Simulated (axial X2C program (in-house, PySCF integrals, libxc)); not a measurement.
# PdN⁺: from the state search to constants

What are the state, bond length, wavenumber and bond energy of PdN⁺, and what does spin–orbit coupling change?

Computed with an in-house X2C program for linear molecules on PySCF integrals. Level: all-electron X2C, Pd dyall-cv3z, N dyall-av3z.

All values are calculated.

## 1. Set-up

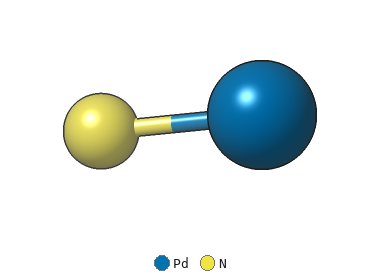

The two atoms at 1.770 Å (palladium blue, nitrogen yellow).

task.json reads:

```json
{"zs": [46, 7], "q": 1, "bas": ["dyall-cv3z", "dyall-av3z"], "levels": ["PBE0", "HF", "r2SCAN"], "cc": true, "r0": 1.77, "thr": -2.0, "nmax": 90, "npts": 10, "nst": 2, "ntry": 6}
```

Keys: zs atomic numbers; q charge; bas basis sets; levels methods (HF also brings MP2); cc coupled cluster on or off; r0 starting distance in Å; thr threshold in hartree for freezing inner shells (an s shell follows its p shell); nmax most natural virtual spinors; npts points asked for on the curve; nst determinants followed; ntry starts of the search.

Launch:

```console
python so2c.py task.json out
```

Spin-free means the one-electron spin-free X2C Hamiltonian; two-component (2c) means X2C with spin–orbit coupling and atomic mean-field two-electron Coulomb and Gaunt terms. Basis: Pd dyall-cv3z contracted to [12s12p8d5f3g], N dyall-av3z contracted to [7s7p3d2f]; Gaussian nuclei, density fitting. Masses: Pd 105.903 u, N 14.003 u.

Notation: σ, π±, δ± give the projection m of an orbital's angular momentum (0, ±1, ±2), α and β its spin, Λ and M_S the sums; ω is the projection of a spinor's total angular momentum and Ω the sum. Logs are in hartree.

The results follow Hamiltonian by Hamiltonian and level by level.

## 2. Search for the lowest determinant

Determinants are compared with PBE0 at 1.770 Å.

Spin-free determinants:

| ΔE (eV) | state | open shells |
| --- | --- | --- |
| 0.00 | M_S = 1, Λ = 0 | beyond closed shells: π+α, π-α |
| 0.65 | M_S = 1, Λ = 1 | beyond closed shells: σα, π+α |
| 0.95 | M_S = 0, Λ = 1 | beyond closed shells: σα, π+β |
| 1.39 | M_S = 0, Λ = 2 | beyond closed shells: π+α, π+β |
| 1.39 | M_S = 0, Λ = 0 | beyond closed shells: π+β, π-α |
| 1.53 | M_S = 2, Λ = 2 | beyond closed shells: σα, π+α, π-α, δ+α, δ+β, δ-α |
| 1.89 | M_S = 1, Λ = 2 | beyond closed shells: σα, π+α, π-α, δ+α, δ+β, δ-β |

Two-component determinants:

```
ΔE (eV)  state                              open shells
   0.00  Ω = 1  excess of +ω over −ω: ω = -1/2, ω = 3/2
   0.72  Ω = 2   excess of +ω over −ω: ω = 1/2, ω = 3/2
   0.89  Ω = 1        excess of +ω over −ω: 2 × ω = 1/2
   1.19  Ω = 0                             closed shell
   1.36  Ω = 4   excess of +ω over −ω: ω = 3/2, ω = 5/2
   1.46  Ω = 0                             closed shell
   1.72  Ω = 1  excess of +ω over −ω: ω = -3/2, ω = 5/2
```

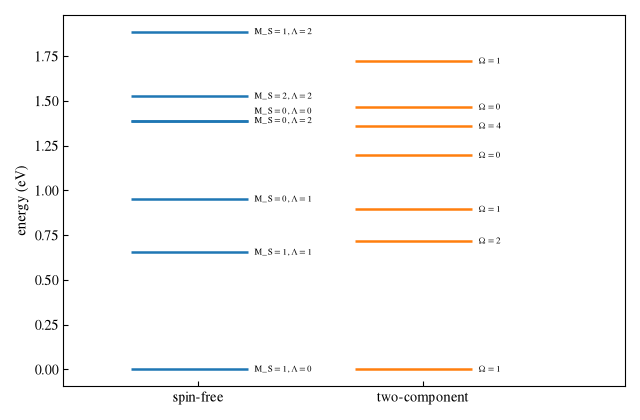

The determinants found, each set from its own lowest.

## 3. PBE0, spin-free

State followed: M_S = 1, Λ = 0 (beyond closed shells: π+α, π-α). The scan is laid around 1.773 Å, a first estimate of the minimum, and this SCF restarts from the orbitals of the search.

Output at 1.773 Å:

```text
spin-free X2C-1e  PBE0
basis functions 207  fitting functions 962  grid points 5076
iter        total energy     max residual
   1      -5099.254272632     1.30e+00
   2      -5099.340079572     3.29e-03
   3      -5099.340092436     1.34e-03
   4      -5099.340113103     5.53e-04
   5      -5099.340106058     8.93e-04
   6      -5099.340116945     3.36e-05
   7      -5099.340117009     3.71e-05
   8      -5099.340117062     2.60e-05
   9      -5099.340117128     9.99e-06
  10      -5099.340117142     2.31e-06
  11      -5099.340117143     5.76e-07
converged
one-electron -7206.39538810  Coulomb 2162.46335368  exact exchange -37.26990738  xc functional -114.24368122  nuclear repulsion 96.10550587
```

Along the bond, energies from the lowest point:

```csv
R (Å),E (eV),μ (D),HOMO (eV),LUMO (eV),iterations
1.542,0.7764,-1.86,-14.33,-11.08,13
1.613,0.2882,-1.71,-14.60,-11.22,13
1.667,0.0975,-1.58,-14.78,-11.31,13
1.720,0.0122,-1.43,-14.94,-11.38,13
1.773,0.0000,-1.27,-15.07,-11.42,11
1.835,0.0435,-1.06,-15.21,-11.42,14
1.897,0.1213,-0.86,-15.31,-11.38,13
1.977,0.2441,-0.63,-15.39,-11.29,13
2.074,0.4038,-0.38,-15.45,-11.18,12
2.216,0.6247,-0.14,-15.27,-11.07,12
```

Dipoles are positive if N is the positive end and refer to the centre of mass.

Outer orbitals at the reference distance:

| symmetry | occupied | ε (eV) | atomic character |
| --- | --- | --- | --- |
| σα | yes | -30.18 | 69% N s, 13% Pd d, 8% Pd p |
| σβ | yes | -26.56 | 61% N s, 20% Pd d, 8% Pd p |
| π+α | yes | -18.92 | 54% Pd d, 43% N p |
| π-α | yes | -18.92 | 54% Pd d, 43% N p |
| σα | yes | -18.51 | 54% N p, 37% Pd d, 6% N s |
| σβ | yes | -17.42 | 58% Pd d, 24% N p, 13% N s |
| π+β | yes | -17.25 | 85% Pd d, 11% N p |
| π-β | yes | -17.25 | 85% Pd d, 11% N p |
| δ-β | yes | -16.38 | 99% Pd d |
| δ+β | yes | -16.38 | 99% Pd d |
| δ-α | yes | -16.35 | 99% Pd d |
| δ+α | yes | -16.35 | 99% Pd d |
| π+α | yes | -15.07 | 46% N p, 45% Pd d, 4% Pd p |
| π-α | yes | -15.07 | 46% N p, 45% Pd d, 4% Pd p |
| σα | no | -11.42 | 42% Pd d, 31% N p, 22% Pd s |
| σβ | no | -10.98 | 50% N p, 28% Pd s, 17% Pd d |
| π-β | no | -9.39 | 69% N p, 13% Pd d, 13% Pd p |
| π+β | no | -9.39 | 69% N p, 13% Pd d, 13% Pd p |

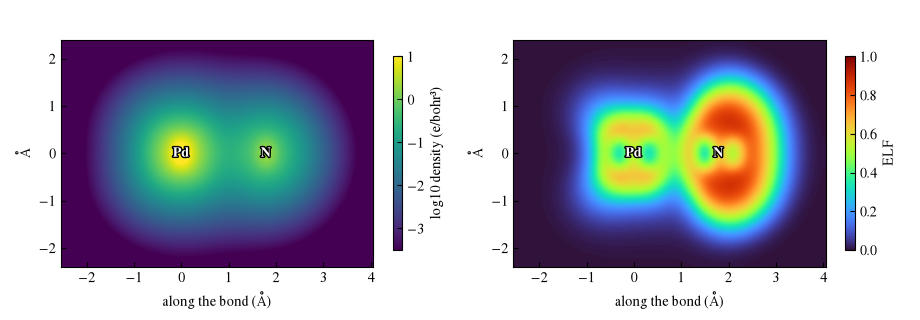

PBE0 fields in a plane through the axis, from a grid of 0.3 Å; Pd lies at z = 0 and N at z = 1.773 Å; the ELF is damped to zero where the density is low.

Re = 1.757 Å, ωe = 643 cm⁻¹, ωexe = 12.8 cm⁻¹, Be = 0.4414 cm⁻¹, De = 1.64 eV, μ = -1.31 D.

## 4. HF, spin-free

The SCF at the reference distance of 1.773 Å:

```text
spin-free X2C-1e  HF
basis functions 207  fitting functions 962  grid points 5076
iter        total energy     max residual
   1      -5096.906158050     4.03e-01
   2      -5096.943780070     2.43e-02
   3      -5096.954672688     1.71e-02
   4      -5096.960240597     1.68e-02
   5      -5096.967613893     1.25e-02
   6      -5096.975820696     6.52e-03
   7      -5096.977532420     3.15e-03
   8      -5096.977850237     1.61e-03
   9      -5096.977970782     6.95e-04
  10      -5096.977996865     1.33e-04
  11      -5096.977997389     3.50e-05
  12      -5096.977997455     1.20e-05
  13      -5096.977997459     1.13e-05
  14      -5096.977997461     2.14e-06
  15      -5096.977997461     7.51e-07
converged
one-electron -7207.59095725  Coulomb 2163.88171588  exact exchange -149.37426197  xc functional 0.00000000  nuclear repulsion 96.10550587
```

No constants are quoted: the lowest point is the long end of the scan.

## 5. r2SCAN, spin-free

The SCF at the reference distance of 1.773 Å:

```text
spin-free X2C-1e  r2SCAN
basis functions 207  fitting functions 962  grid points 5076
iter        total energy     max residual
   1      -5099.718860285     1.19e-01
   2      -5099.721134400     6.29e-03
   3      -5099.712513133     2.79e-02
   4      -5099.721588666     1.67e-03
   5      -5099.721630267     7.06e-04
   6      -5099.721645698     5.52e-04
   7      -5099.721659254     3.62e-04
   8      -5099.721663871     6.65e-05
   9      -5099.721664040     4.05e-05
  10      -5099.721664064     8.14e-06
  11      -5099.721664065     1.86e-06
converged
one-electron -7206.27318556  Coulomb 2162.34524395  exact exchange 0.00000000  xc functional -151.89922833  nuclear repulsion 96.10550587
```

Re = 1.751 Å, ωe = 716 cm⁻¹, ωexe = 9.25 cm⁻¹, Be = 0.4448 cm⁻¹, De = 2.11 eV, μ = -1.41 D.

## 6. Correlated methods, spin-free

Correlated methods: 14 electrons correlated (frozen shells, counted by type: Pd 4 s, 3 p, 1 d; N 1 s), 290 virtual spinors in MP2, 90 natural virtuals in coupled cluster.

Output of the correlated part at 1.773 Å:

```text
correlated 14  virtual 290  natural virtual 90  E(MP2) -0.447093856  MP2 remainder -0.036369782
iter   CCSD correlation   residual
   1     -0.397222065   1.29e-01
   2     -0.407315438   7.28e-02
   3     -0.414832866   5.04e-02
   4     -0.419246823   3.31e-02
   5     -0.421727872   1.73e-02
   6     -0.422174068   8.52e-03
   7     -0.422435135   4.64e-03
   8     -0.422448718   2.39e-03
   9     -0.422453145   1.32e-03
  10     -0.422483472   5.55e-04
  11     -0.422476531   2.12e-04
  12     -0.422481646   8.37e-05
  13     -0.422480303   3.74e-05
  14     -0.422480124   1.71e-05
  15     -0.422480301   7.63e-06
  16     -0.422480341   2.97e-06
  17     -0.422480361   1.29e-06
  18     -0.422480373   6.82e-07
(T) -0.017881034  T1 0.0730  D1 0.2008  max T2 0.137
```

T1 in the output is the amplitude norm over the root of the electron number; divide by √2 for the Lee–Taylor value.

MP2: No constants are quoted: the reference is strongly spin-contaminated.

CCSD: Re = 1.836 Å, ωe = 398 cm⁻¹, Be = 0.4044 cm⁻¹, De = 0.936 eV. T1 at Re = 0.045 (Lee–Taylor, the printed value over √2).

CCSD(T): Re = 1.777 Å, ωe = 546 cm⁻¹, ωexe = 20.9 cm⁻¹, Be = 0.4319 cm⁻¹, De = 1.07 eV. T1 at Re = 0.051 (Lee–Taylor, the printed value over √2).

## 7. A higher determinant, spin-free

State: M_S = 1, Λ = 1 (beyond closed shells: σα, π+α).

Output at the reference distance:

```text
spin-free X2C-1e  PBE0
basis functions 207  fitting functions 962  grid points 5076
iter        total energy     max residual
   1      -5099.226438579     1.30e+00
   2      -5099.316039581     3.33e-03
   3      -5099.316044271     1.49e-03
   4      -5099.316059108     1.28e-03
   5      -5099.316057990     1.22e-03
   6      -5099.316077615     7.53e-05
   7      -5099.316077728     3.68e-05
   8      -5099.316077839     3.02e-05
   9      -5099.316077941     9.91e-06
  10      -5099.316077953     1.75e-06
  11      -5099.316077954     6.98e-07
converged
one-electron -7205.43867243  Coulomb 2161.44158970  exact exchange -37.24133750  xc functional -114.18316360  nuclear repulsion 96.10550587
```

```csv
R (Å),E above the lowest PBE0 point (eV)
1.542,1.310
1.613,0.869
1.667,0.708
1.720,0.649
1.773,0.654
1.835,0.704
1.897,0.771
1.977,0.861
2.074,0.962
```

Re = 1.740 Å, ωe = 634 cm⁻¹, ωexe = 23.1 cm⁻¹, Be = 0.4504 cm⁻¹, μ = -1.20 D. Te = 0.65 eV.

## 8. The spin-free curves together

Energy (eV) of the followed determinant, spin-free, from each level's lowest point:

```csv
R (Å),PBE0,HF,MP2 (spin-contaminated),CCSD,CCSD(T),r2SCAN
1.542,0.776,3.197,0.591,n/a,n/a,0.808
1.613,0.288,2.325,0.391,0.397,0.307,0.295
1.667,0.097,1.804,0.273,0.191,0.119,0.094
1.720,0.012,1.379,0.177,0.074,0.027,0.006
1.773,0.000,1.038,0.103,0.018,0.000,0.000
1.835,0.044,0.726,0.044,0.000,0.019,0.063
1.897,0.121,0.492,0.011,0.011,0.064,0.171
1.977,0.244,0.277,0.000,0.046,0.138,0.342
2.074,0.404,0.113,0.022,n/a,n/a,0.561
2.216,0.625,0.000,0.096,n/a,n/a,0.854
```

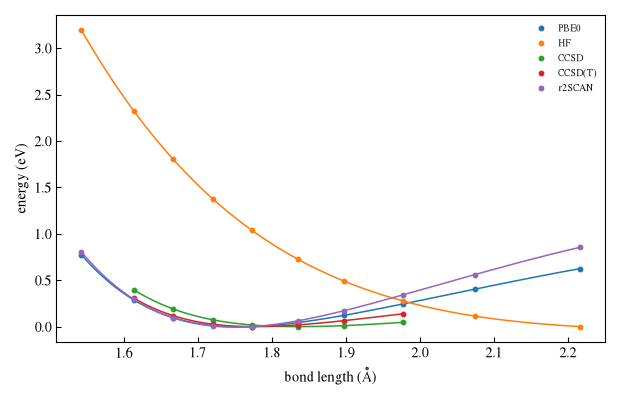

Curves of the followed state, spin-free, each from its own lowest point. Left out: MP2.

[end of part 1 of 2]

Run times: 13 timed runs behind this (inputs of 2 atoms) needed 3.3 to 63 s of wall time each (median 7.5 s), on one thread of Arm Neoverse V1. The hosts were shared, so the times are rough.
